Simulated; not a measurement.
# Molecular dynamics, with input and output: Ir18F (part 1 of 3)

The run: molecular dynamics of Ir18F (slab, 19 atoms in the cell). Method and program: DFT LDA, scalar-relativistic, plane waves, PAW, PAW set soft_1, no spin polarisation.

The input holds or restrains some coordinates. It belongs to a series of runs on one base structure; here: dynamics from the last frame of the run before.

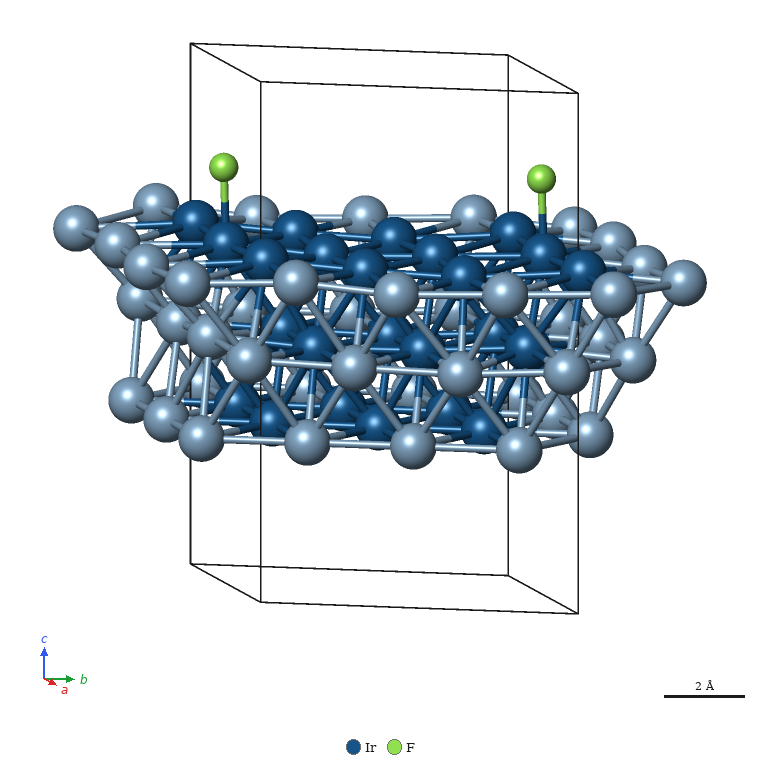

Figure 1. The structure as given in the input (ball-and-stick view of the cell of the calculation, with the vacuum cut short, seen slightly off an axis; neighbours outside the cell are drawn fainter). An atom can appear more than once, as a periodic image.

### The input
```yaml
crystal:
  lattice:
    - [5.43058, 0.0, 0.0]
    - [4.072935, 7.05453, 0.0]
    - [0.0, 0.0, 16.43405]
  atoms:
    - { symbol: Ir, position: [0.1666667, 0.1111111, 0.0608493] }
    - { symbol: Ir, position: [0.6666667, 0.1111111, 0.0608493] }
    - { symbol: Ir, position: [0.1666667, 0.4444444, 0.0608493] }
    - { symbol: Ir, position: [0.6666667, 0.4444444, 0.0608493] }
    - { symbol: Ir, position: [0.1666667, 0.7777778, 0.0608493] }
    - { symbol: Ir, position: [0.6666667, 0.7777778, 0.0608493] }
    - { symbol: Ir, position: [-0.133844, 0.20196928, 0.19085878] }
    - { symbol: Ir, position: [0.33691314, 0.22136611, 0.18916149] }
    - { symbol: Ir, position: [-0.16348109, 0.54635165, 0.19180072] }
    - { symbol: Ir, position: [0.33781409, 0.55558418, 0.18528188] }
    - { symbol: Ir, position: [-0.14231115, 0.87228649, 0.20271063] }
    - { symbol: Ir, position: [0.35924237, 0.88535033, 0.19582252] }
    - { symbol: Ir, position: [-0.00367531, 0.01746852, 0.33112433] }
    - { symbol: Ir, position: [0.49216275, 0.00379004, 0.3269418] }
    - { symbol: Ir, position: [-0.00419349, 0.33232309, 0.32128892] }
    - { symbol: Ir, position: [0.51636275, 0.31508405, 0.31545162] }
    - { symbol: Ir, position: [0.03918421, 0.6325866, 0.31839656] }
    - { symbol: Ir, position: [0.53648079, 0.65279293, 0.32214711] }
    - { symbol: F, position: [0.47860052, -0.00084686, 0.4465402] }
basis:
  ecutwfc: 420.0
kpoints:
  mp_grid: { grid: [2, 2, 1] }
hamiltonian:
  xc: lda
  pseudopotentials: { kind: paw, paw: { folder: soft_1 } }
scf:
  occupations: { method: fermi_dirac, width: 0.15 }
  lower_state_search: "off"
md:
  timestep: 2
  n_steps: 300
  ensemble: nve
  temperature: 1800.0
  initial_velocities: maxwell_boltzmann
  seed: 833728
  constraints: [{ sites: [0, 1, 2, 3, 4, 5] }]
```

Run as:
```bash
dft run input.yaml --threads 4 --pin off --max-ram 10240MiB --backend cpu --events-out ev --progress --plain --runs-dir out
```

### What the program printed
```
Warning: md: disabling space-group detection — thermal motion breaks the input geometry's symmetry, so no spatial operation reduces the k-mesh or symmetrises the density; time reversal is kept, so that k and −k are solved as one point where they differ and the mesh holds both, and exact exchange and, on two spinor components, a DFT+U term hold to it where the run has them: on two components no moment then forms, and a state that bears one, which a typed moment (crystal.atoms[].spin; refused beside efield: under a hybrid functional) reaches, can lie lower, under hf by electronvolts; crystal.symmetry.detect: false (a key that needs symmetry detection or time reversal refuses this as the deck is read) with time_reversal: false beside it drops time reversal too
Warning: [file] the record states the generating functional pbe (its physics header spells it `PBE`), which answers neither for hamiltonian.xc's functional nor for the lda family's — results may be inconsistent (PPs are generated against a specific XC)
Warning: [file] the record states the generating functional pbe (its physics header spells it `PBE`), which answers neither for hamiltonian.xc's functional nor for the lda family's — results may be inconsistent (PPs are generated against a specific XC)
band count auto-derived: 193 (N_el = 313.0; filled up to band 157; 188 by the electrons, moments and atoms)
Engine: dft, aarch64-unknown-linux-gnu
Pseudopotentials: kind: paw
Pseudopotential: Ir, paw, valence charge 17, recommended cutoff 420 eV (normal), [file]
Pseudopotential: F, paw, valence charge 7, recommended cutoff 420 eV (normal), [file]
Functional definition: SPW92
  exchange = slater_x
  correlation = pw_c
Crystal: 19 atoms, lattice volume = 629.592 Å³
Basis set: ecut = 420 eV, 12267 PW (Γ)
Bands: 193, of which v1, the nominal top of the filled ones, is band 157 counted from 1 (156 counted from 0)
Symmetry: 1 space group operations
k-points: 4
Non-local potential: Ir, projectors of the file, l = 0: 3, l = 1: 2, l = 2: 2, l = 3: 1
Non-local potential: F, projectors of the file, l = 0: 2, l = 1: 2, l = 2: 1
PAW form: soft (Blöchl's): semilocal exchange-correlation on the pseudo side does not see the compensation charge
PAW frozen core: Ir, regenerated for the run's functional, and the local potential with it (the file was generated under x = pbe(κ = 0.804, μ = 0.2195149727645171), c = pbe(β = 0.06672455060314922))
PAW frozen core: F, regenerated for the run's functional, and the local potential with it (the file was generated under x = pbe(κ = 0.804, μ = 0.2195149727645171), c = pbe(β = 0.06672455060314922))
PAW one-centre angular grid: Ir, 590 points (default); XC on 64 Gauss nodes
PAW one-centre angular grid: F, 110 points (default); XC on 64 Gauss nodes
Initial density: superposition of atomic densities (neutral atoms: chi_scale 0, normalization atom)
Initial wavefunctions: pseudopotential atomic-orbital guess
Functional: x = slater, c = lda
SCF iter   1: F=—  HF=-210746.231283 eV  |F-HF|=—  |Δ(HF+E_count)|=         —  Δρ=3.88e-2  dr2=1.16e1  ethr=3.10e-3  ⟨swp⟩=7.0  Hψ=3376  notcnv=0  defer=13
preconditioner: auto → LDOS  [metal: Δε(μ)=0.012 eV  Ē_g=7.392 eV  σ=0.150 eV  W_gap=0.02  n_scr=146 (ndim 8)  ℏωp=19.2 eV  f_vac=0.502  D(μ)=18.47/eV (n_scr^D=120)  β→1.0]
SCF iter   2: F=—  HF=-210746.626135 eV  |F-HF|=—  |Δ(HF+E_count)|=   3.95e-1  Δρ=3.75e-2  dr2=1.47e1  ethr=3.10e-3  ⟨swp⟩=3.0  Hψ=1995  notcnv=0  defer=24
SCF iter   3: F=—  HF=-210742.858028 eV  |F-HF|=—  |Δ(HF+E_count)|=    3.77e0  Δρ=4.47e-3  dr2=1.60e-1  ethr=3.10e-3  ⟨swp⟩=3.0  Hψ=1439  notcnv=0  defer=22
SCF iter   4: F=—  HF=-210742.794903 eV  |F-HF|=—  |Δ(HF+E_count)|=   6.31e-2  Δρ=1.40e-3  dr2=1.74e-2  ethr=5.11e-5  ⟨swp⟩=3.0  Hψ=1570  notcnv=0  defer=21
SCF iter   5: F=—  HF=-210742.793786 eV  |F-HF|=—  |Δ(HF+E_count)|=   1.12e-3  Δρ=5.27e-4  dr2=3.68e-3  ethr=5.57e-6  ⟨swp⟩=2.8  Hψ=1542  notcnv=0  defer=21
SCF iter   6: F=—  HF=-210742.793577 eV  |F-HF|=—  |Δ(HF+E_count)|=   2.09e-4  Δρ=2.50e-4  dr2=9.46e-4  ethr=1.18e-6  ⟨swp⟩=2.2  Hψ=1171  notcnv=0  defer=21
SCF iter   7: F=—  HF=-210742.793571 eV  |F-HF|=—  |Δ(HF+E_count)|=   5.37e-6  Δρ=1.13e-4  dr2=1.11e-4  ethr=3.02e-7  ⟨swp⟩=2.0  Hψ=1087  notcnv=0  defer=21
SCF iter   8: F=—  HF=-210742.793549 eV  |F-HF|=—  |Δ(HF+E_count)|=   2.21e-5  Δρ=2.95e-5  dr2=1.51e-5  ethr=3.54e-8  ⟨swp⟩=2.8  Hψ=1538  notcnv=0  defer=21
SCF iter   9: F=—  HF=-210742.794066 eV  |F-HF|=—  |Δ(HF+E_count)|=   5.16e-4  Δρ=1.11e-5  dr2=2.22e-6  ethr=4.83e-9  ⟨swp⟩=2.2  Hψ=1196  notcnv=0  defer=21
SCF iter  10: F=—  HF=-210742.794066 eV  |F-HF|=—  |Δ(HF+E_count)|=   4.44e-7  Δρ=4.68e-6  dr2=2.25e-7  ethr=7.09e-10  ⟨swp⟩=2.5  Hψ=1284  notcnv=0  defer=21
SCF iter  11: F=—  HF=-210742.794066 eV  |F-HF|=—  |Δ(HF+E_count)|=   3.25e-7  Δρ=1.56e-6  dr2=2.02e-8  ethr=7.19e-11  ⟨swp⟩=2.8  Hψ=1394  notcnv=0  defer=21
SCF iter  12: F=-210742.794067 eV  HF=-210742.794067 eV  |F-HF|=9.08e-9  |Δ(HF+E_count)|=   4.31e-8  Δρ=6.36e-7  dr2=3.48e-9  ethr=6.07e-12  ⟨swp⟩=5.0  Hψ=2691  notcnv=0
SCF 1 converged in 12 iterations: F = -210742.794067 eV  dr2 = 3.48e-9
  greatest PAW one-centre occupation: 1.000 electrons in one spin orbital (limit 2), on the Ir atom at site 13 (counted from 0), in its partial waves of l = 0
md step     0: t =     0.00 fs  T =  1800.0 K  F+E_penalty+E_count = -210742.79406655 eV  E_kin = 3.024684 eV  conserved = -210739.76938257 eV  (12 SCF iters)
Initial density: handed on by an earlier stage of this run
Initial wavefunctions: those handed on with the density
iter 1 solved again at ethr=1.48e-5 eV; its pass at ethr=3.10e-3 eV (dr2=4.64e-2 eV) is discarded
SCF iter   1: F=—  HF=-210742.855433 eV  |F-HF|=—  |Δ(HF+E_count)|=         —  Δρ=2.13e-3  dr2=3.32e-2  ethr=1.48e-5  ⟨swp⟩=3.5  Hψ=3900  notcnv=0
preconditioner: auto → LDOS  [metal: Δε(μ)=0.022 eV  Ē_g=7.116 eV  σ=0.150 eV  W_gap=0.04  n_scr=146 (ndim 8)  ℏωp=19.2 eV  f_vac=0.508  D(μ)=20.09/eV (n_scr^D=146)  β→1.0]
SCF iter   2: F=—  HF=-210742.852600 eV  |F-HF|=—  |Δ(HF+E_count)|=   2.83e-3  Δρ=7.57e-4  dr2=4.18e-3  ethr=1.06e-5  ⟨swp⟩=2.0  Hψ=1108  notcnv=0
SCF iter   3: F=—  HF=-210742.852064 eV  |F-HF|=—  |Δ(HF+E_count)|=   5.37e-4  Δρ=2.98e-4  dr2=1.70e-3  ethr=1.34e-6  ⟨swp⟩=3.5  Hψ=1605  notcnv=0
SCF iter   4: F=—  HF=-210742.851668 eV  |F-HF|=—  |Δ(HF+E_count)|=   3.96e-4  Δρ=6.42e-5  dr2=3.68e-5  ethr=5.43e-7  ⟨swp⟩=2.0  Hψ=1111  notcnv=0
SCF iter   5: F=—  HF=-210742.851666 eV  |F-HF|=—  |Δ(HF+E_count)|=   1.73e-6  Δρ=2.53e-5  dr2=8.75e-6  ethr=1.18e-8  ⟨swp⟩=3.2  Hψ=1653  notcnv=0
SCF iter   6: F=—  HF=-210742.852161 eV  |F-HF|=—  |Δ(HF+E_count)|=   4.95e-4  Δρ=8.72e-6  dr2=7.59e-7  ethr=2.80e-9  ⟨swp⟩=2.0  Hψ=1111  notcnv=0
SCF iter   7: F=—  HF=-210742.852162 eV  |F-HF|=—  |Δ(HF+E_count)|=   8.26e-7  Δρ=3.41e-6  dr2=8.01e-8  ethr=2.42e-10  ⟨swp⟩=3.0  Hψ=1481  notcnv=0
SCF iter   8: F=-210742.852162 eV  HF=-210742.852162 eV  |F-HF|=1.96e-8  |Δ(HF+E_count)|=   1.56e-7  Δρ=1.10e-6  dr2=7.41e-9  ethr=6.07e-12  ⟨swp⟩=5.2  Hψ=2769  notcnv=0
SCF 2 converged in 8 iterations: F = -210742.852162 eV  dr2 = 7.41e-9
md step     1: t =     2.00 fs  T =  1834.2 K  F+E_penalty+E_count = -210742.85216228 eV  E_kin = 3.082092 eV  conserved = -210739.77007052 eV  (8 SCF iters)
[... from here on the SCF iterations and repeated set-up lines of each step are left out, up to the last step ...]
md step     2: t =     4.00 fs  T =  1843.7 K  F+E_penalty+E_count = -210742.86866235 eV  E_kin = 3.098118 eV  conserved = -210739.77054469 eV  (8 SCF iters)
md step     3: t =     6.00 fs  T =  1825.8 K  F+E_penalty+E_count = -210742.83854439 eV  E_kin = 3.068034 eV  conserved = -210739.77051017 eV  (8 SCF iters)
md step     4: t =     8.00 fs  T =  1782.6 K  F+E_penalty+E_count = -210742.76506889 eV  E_kin = 2.995377 eV  conserved = -210739.76969235 eV  (8 SCF iters)
md step     5: t =    10.00 fs  T =  1723.0 K  F+E_penalty+E_count = -210742.66342212 eV  E_kin = 2.895331 eV  conserved = -210739.76809067 eV  (5 SCF iters)
md step     6: t =    12.00 fs  T =  1662.5 K  F+E_penalty+E_count = -210742.55995253 eV  E_kin = 2.793715 eV  conserved = -210739.76623755 eV  (5 SCF iters)
md step     7: t =    14.00 fs  T =  1617.9 K  F+E_penalty+E_count = -210742.48370202 eV  E_kin = 2.718632 eV  conserved = -210739.76506983 eV  (4 SCF iters)
md step     8: t =    16.00 fs  T =  1599.2 K  F+E_penalty+E_count = -210742.45257885 eV  E_kin = 2.687301 eV  conserved = -210739.76527762 eV  (4 SCF iters)
md step     9: t =    18.00 fs  T =  1604.8 K  F+E_penalty+E_count = -210742.46344892 eV  E_kin = 2.696750 eV  conserved = -210739.76669879 eV  (4 SCF iters)
md step    10: t =    20.00 fs  T =  1622.2 K  F+E_penalty+E_count = -210742.49444168 eV  E_kin = 2.725973 eV  conserved = -210739.76846865 eV  (8 SCF iters)
md step    11: t =    22.00 fs  T =  1635.2 K  F+E_penalty+E_count = -210742.51743706 eV  E_kin = 2.747696 eV  conserved = -210739.76974117 eV  (4 SCF iters)
md step    12: t =    24.00 fs  T =  1630.9 K  F+E_penalty+E_count = -210742.51077403 eV  E_kin = 2.740585 eV  conserved = -210739.77018864 eV  (5 SCF iters)
md step    13: t =    26.00 fs  T =  1603.8 K  F+E_penalty+E_count = -210742.46485877 eV  E_kin = 2.694920 eV  conserved = -210739.76993898 eV  (5 SCF iters)
md step    14: t =    28.00 fs  T =  1554.2 K  F+E_penalty+E_count = -210742.38093654 eV  E_kin = 2.611646 eV  conserved = -210739.76929086 eV  (4 SCF iters)
md step    15: t =    30.00 fs  T =  1486.8 K  F+E_penalty+E_count = -210742.26691484 eV  E_kin = 2.498396 eV  conserved = -210739.76851870 eV  (5 SCF iters)
md step    16: t =    32.00 fs  T =  1407.7 K  F+E_penalty+E_count = -210742.13324961 eV  E_kin = 2.365446 eV  conserved = -210739.76780363 eV  (5 SCF iters)
md step    17: t =    34.00 fs  T =  1322.9 K  F+E_penalty+E_count = -210741.99020262 eV  E_kin = 2.222998 eV  conserved = -210739.76720489 eV  (5 SCF iters)
md step    18: t =    36.00 fs  T =  1237.8 K  F+E_penalty+E_count = -210741.84663861 eV  E_kin = 2.079902 eV  conserved = -210739.76673681 eV  (4 SCF iters)
md step    19: t =    38.00 fs  T =  1156.5 K  F+E_penalty+E_count = -210741.70966652 eV  E_kin = 1.943280 eV  conserved = -210739.76638668 eV  (4 SCF iters)
md step    20: t =    40.00 fs  T =  1082.2 K  F+E_penalty+E_count = -210741.58472274 eV  E_kin = 1.818589 eV  conserved = -210739.76613365 eV  (8 SCF iters)
md step    21: t =    42.00 fs  T =  1017.5 K  F+E_penalty+E_count = -210741.47581805 eV  E_kin = 1.709862 eV  conserved = -210739.76595617 eV  (5 SCF iters)
md step    22: t =    44.00 fs  T =   964.1 K  F+E_penalty+E_count = -210741.38581454 eV  E_kin = 1.619976 eV  conserved = -210739.76583855 eV  (4 SCF iters)
md step    23: t =    46.00 fs  T =   922.9 K  F+E_penalty+E_count = -210741.31663722 eV  E_kin = 1.550865 eV  conserved = -210739.76577214 eV  (3 SCF iters)
md step    24: t =    48.00 fs  T =   894.8 K  F+E_penalty+E_count = -210741.26938553 eV  E_kin = 1.503631 eV  conserved = -210739.76575501 eV  (4 SCF iters)
md step    25: t =    50.00 fs  T =   879.9 K  F+E_penalty+E_count = -210741.24435675 eV  E_kin = 1.478565 eV  conserved = -210739.76579170 eV  (4 SCF iters)
md step    26: t =    52.00 fs  T =   877.8 K  F+E_penalty+E_count = -210741.24098298 eV  E_kin = 1.475090 eV  conserved = -210739.76589278 eV  (4 SCF iters)
md step    27: t =    54.00 fs  T =   887.7 K  F+E_penalty+E_count = -210741.25768493 eV  E_kin = 1.491611 eV  conserved = -210739.76607424 eV  (4 SCF iters)
md step    28: t =    56.00 fs  T =   907.7 K  F+E_penalty+E_count = -210741.29165223 eV  E_kin = 1.525296 eV  conserved = -210739.76635607 eV  (4 SCF iters)
md step    29: t =    58.00 fs  T =   935.4 K  F+E_penalty+E_count = -210741.33857646 eV  E_kin = 1.571814 eV  conserved = -210739.76676277 eV  (3 SCF iters)
md step    30: t =    60.00 fs  T =   967.1 K  F+E_penalty+E_count = -210741.39238594 eV  E_kin = 1.625082 eV  conserved = -210739.76730416 eV  (8 SCF iters)
md step    31: t =    62.00 fs  T =   998.1 K  F+E_penalty+E_count = -210741.44518190 eV  E_kin = 1.677218 eV  conserved = -210739.76796359 eV  (5 SCF iters)
md step    32: t =    64.00 fs  T =  1023.0 K  F+E_penalty+E_count = -210741.48764860 eV  E_kin = 1.718982 eV  conserved = -210739.76866671 eV  (4 SCF iters)
md step    33: t =    66.00 fs  T =  1036.1 K  F+E_penalty+E_count = -210741.51036087 eV  E_kin = 1.741114 eV  conserved = -210739.76924673 eV  (5 SCF iters)
md step    34: t =    68.00 fs  T =  1033.7 K  F+E_penalty+E_count = -210741.50639439 eV  E_kin = 1.736945 eV  conserved = -210739.76944988 eV  (5 SCF iters)
md step    35: t =    70.00 fs  T =  1015.4 K  F+E_penalty+E_count = -210741.47517995 eV  E_kin = 1.706195 eV  conserved = -210739.76898470 eV  (5 SCF iters)
md step    36: t =    72.00 fs  T =   987.1 K  F+E_penalty+E_count = -210741.42646540 eV  E_kin = 1.658719 eV  conserved = -210739.76774596 eV  (5 SCF iters)
md step    37: t =    74.00 fs  T =   961.2 K  F+E_penalty+E_count = -210741.38125930 eV  E_kin = 1.615197 eV  conserved = -210739.76606191 eV  (4 SCF iters)
md step    38: t =    76.00 fs  T =   953.1 K  F+E_penalty+E_count = -210741.36630617 eV  E_kin = 1.601581 eV  conserved = -210739.76472506 eV  (4 SCF iters)
md step    39: t =    78.00 fs  T =   974.6 K  F+E_penalty+E_count = -210741.40216940 eV  E_kin = 1.637636 eV  conserved = -210739.76453315 eV  (4 SCF iters)
md step    40: t =    80.00 fs  T =  1027.2 K  F+E_penalty+E_count = -210741.49168828 eV  E_kin = 1.726054 eV  conserved = -210739.76563388 eV  (8 SCF iters)
md step    41: t =    82.00 fs  T =  1101.2 K  F+E_penalty+E_count = -210741.61786254 eV  E_kin = 1.850471 eV  conserved = -210739.76739149 eV  (5 SCF iters)
md step    42: t =    84.00 fs  T =  1180.7 K  F+E_penalty+E_count = -210741.75299204 eV  E_kin = 1.984056 eV  conserved = -210739.76893589 eV  (5 SCF iters)
md step    43: t =    86.00 fs  T =  1250.8 K  F+E_penalty+E_count = -210741.87154164 eV  E_kin = 2.101783 eV  conserved = -210739.76975862 eV  (5 SCF iters)
md step    44: t =    88.00 fs  T =  1302.3 K  F+E_penalty+E_count = -210741.95818754 eV  E_kin = 2.188336 eV  conserved = -210739.76985179 eV  (4 SCF iters)
md step    45: t =    90.00 fs  T =  1332.6 K  F+E_penalty+E_count = -210742.00871356 eV  E_kin = 2.239259 eV  conserved = -210739.76945477 eV  (4 SCF iters)
md step    46: t =    92.00 fs  T =  1343.7 K  F+E_penalty+E_count = -210742.02679141 eV  E_kin = 2.257942 eV  conserved = -210739.76884964 eV  (4 SCF iters)
md step    47: t =    94.00 fs  T =  1340.0 K  F+E_penalty+E_count = -210742.01992216 eV  E_kin = 2.251685 eV  conserved = -210739.76823721 eV  (5 SCF iters)
md step    48: t =    96.00 fs  T =  1326.3 K  F+E_penalty+E_count = -210741.99632669 eV  E_kin = 2.228608 eV  conserved = -210739.76771874 eV  (4 SCF iters)
```

Time and hardware: the LDA dynamics run behind this (19 atoms in its input) took 25 min of wall time on 4 threads of Arm Neoverse V2, with a peak memory of 2.3 GiB. The host was shared, so the time is rough. The program was a development build.
